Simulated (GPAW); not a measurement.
# Deformation density of HgF₂

HgF₂ in the cubic space group Fm3̄m; a = 5.639 Å. The map shows the electron density less that of free, spherical, neutral atoms set at the same places, in a plane through a Hg atom and its nearest F neighbour. It comes from a PBE density from GPAW (a 550 eV cutoff and 6 × 6 × 6 k-points). The geometry is the one relaxed with PBE. Red marks more electrons than in the free atoms, blue fewer; grey discs hide the 0.65 Å about each nucleus in or near the plane.

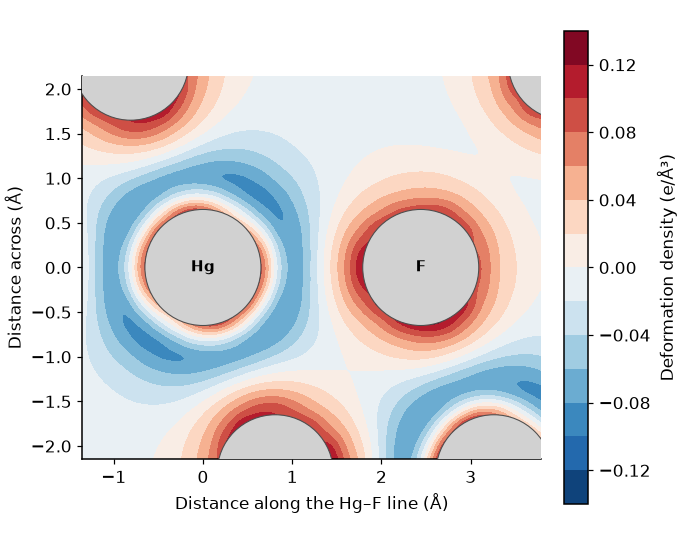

Hg and F are 2.44 Å apart. Halfway between them the deformation density is −0.039 e/Å³. Summed over the region nearest to each atom, the charges are F −0.24 e and Hg +0.49 e (positive: electrons lost). Charges counted in this way are much smaller than oxidation numbers. The structure is taken as given: this run doesn't tell whether it is the form that the compound takes at room conditions.

Unless a measurement is named, the values are calculated.

The run (GPAW, SCF and density, PBE, HgF2, 3 atoms, k-mesh 6×6×6, cutoff 550 eV) took 32 s on 1 thread of Intel Xeon at 2.80GHz (Skylake/Cascade Lake), shared host.
